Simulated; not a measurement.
# C5H6ClF3O4Ti: what the fields show

```xyz
20

C    -1.8702   -1.2679    1.8538
C    -0.8981   -0.6383    0.9134
C    -1.2498    0.5170    0.1882
C    -0.3450    1.0771   -0.6779
C    -0.7379    2.3059   -1.5038
F    -1.9771    2.7197   -1.2392
F    -0.6678    2.0224   -2.8042
F     0.0949    3.3141   -1.2543
O     0.8398    0.6899   -0.9051
Ti    2.0145   -0.7519   -0.1295
O     2.1165   -2.5147   -0.4226
O     3.1894   -0.2076   -1.3491
Cl    2.9183   -0.1484    1.8054
O     0.2268   -1.1849    0.8029
H    -2.8307   -0.7565    1.8619
H    -2.0125   -2.3150    1.5774
H    -1.4410   -1.2567    2.8589
H    -2.2308    0.9504    0.2995
H     1.5756   -3.1318    0.0780
H     3.1931    0.5866   -1.8875
```

Geometry: PBE0-D4/def2-TZVP.

Method: RKS PBE0-D4/def2-TZVPP.

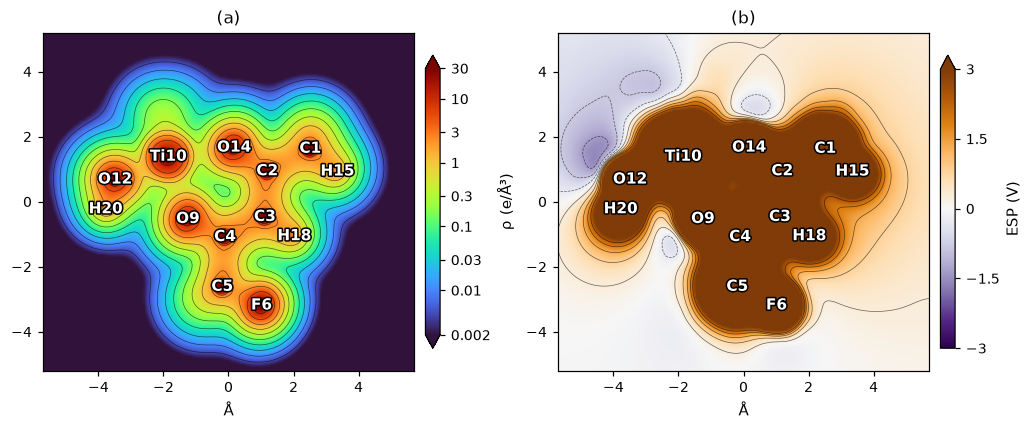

Figure 1. (a) electron density; (b) molecular electrostatic potential on the plane of atoms C4, C3 and H18.

**Describe what can be read from this map.**

- The section cuts through C, F, O, Ti and H sites.
- C–O (1.26 Å): the density is about 3 e/Å³ at the midpoint.
- C–F (1.33 Å): ρ is about 2.4 e/Å³ halfway.
- C–C (1.37 Å): the density is about 2.2 e/Å³ at the midpoint.
- Ti–O (1.78 Å): ρ is about 1.1 e/Å³ halfway.
- O–H (0.96 Å): ρ at the midpoint is about 3.8 e/Å³.
- In this plane, outside the dense part of the molecule, the potential is most negative (−1.6 V) near O12.

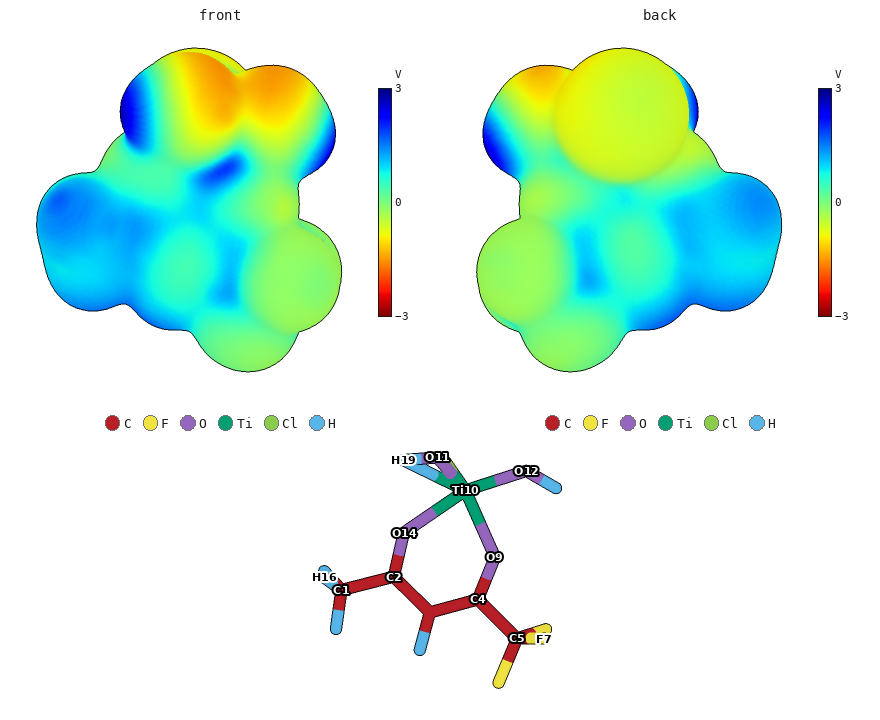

Figure 2. The electrostatic potential painted on the density surface at 0.002 e/bohr³, seen from the front and from behind; red is negative and blue positive. The bare structure is drawn below in the same view.

**Where is the surface potential most negative and most positive?**

The most negative region (about −1.5 V) lies over O11 and O12, the most positive (about +2.5 V) over H19 and H20.

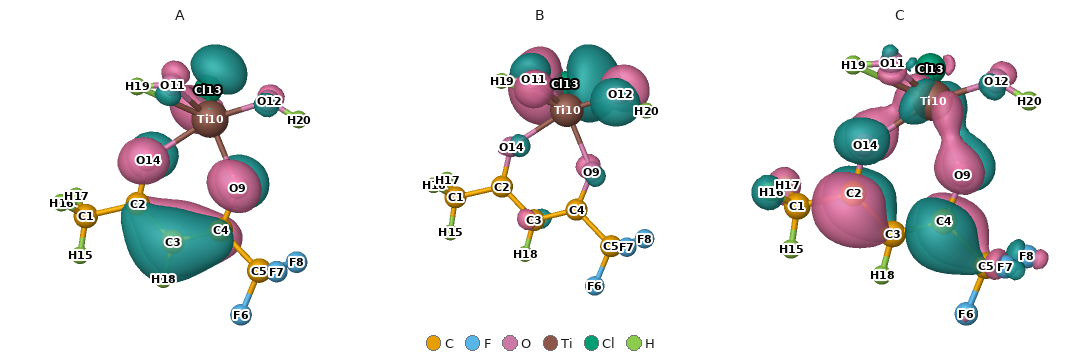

Figure 3. Three frontier orbitals at ±0.1 Å⁻³ᐟ² (teal and pink are the two phases), in no order.

**Order the three orbitals by energy and name them.**

B is the HOMO−1 (−8.62 eV). By Hirshfeld shares it lies mainly on Cl13 (about 65 %), O12 (about 15 %) and O11 (about 5 %); largely a lone pair of Cl13. A is the HOMO (−8.03 eV). Its weight (Hirshfeld) is mainly on C3 (about 30 %), O9 (about 15 %), Cl13 (about 10 %), O14 (about 10 %), C4 (about 10 %) and C2 (about 5 %). C is the LUMO (−2.73 eV). It lies mainly on C4 (about 20 %), C2 (about 20 %), O14 (about 10 %), O9 (about 10 %), Ti10 (about 10 %) and C3 (about 10 %).

**What is the HOMO–LUMO gap?**

5.30 eV between the orbital energies.

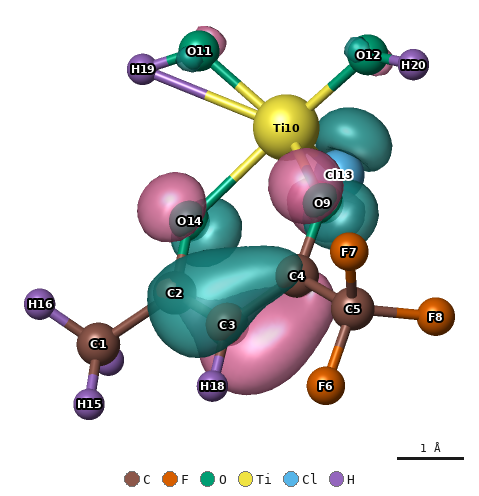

Figure 4. One frontier orbital at ±0.15 Å⁻³ᐟ² (teal and pink are the two phases), seen at a tilt.

**Which orbital is it: HOMO or LUMO?**

The HOMO, at −8.03 eV. It lies mainly on C3 (about 30 %), O9 (about 15 %), Cl13 (about 10 %), O14 (about 10 %), C4 (about 10 %) and C2 (about 5 %).

Time and hardware: the PBE0-D4/def2-TZVPP single point behind this (20 atoms in its input) took 2.7 s on one NVIDIA H100 GPU, with 11 threads of AMD EPYC 7R13. Launch command: `dft run in.yaml --threads 11 --pin off --events-out ev --progress --plain --max-ram 110592MiB --backend cuda --devices 0, --max-vram 75GiB`. The host was shared, so the time is rough. The program was a development build.
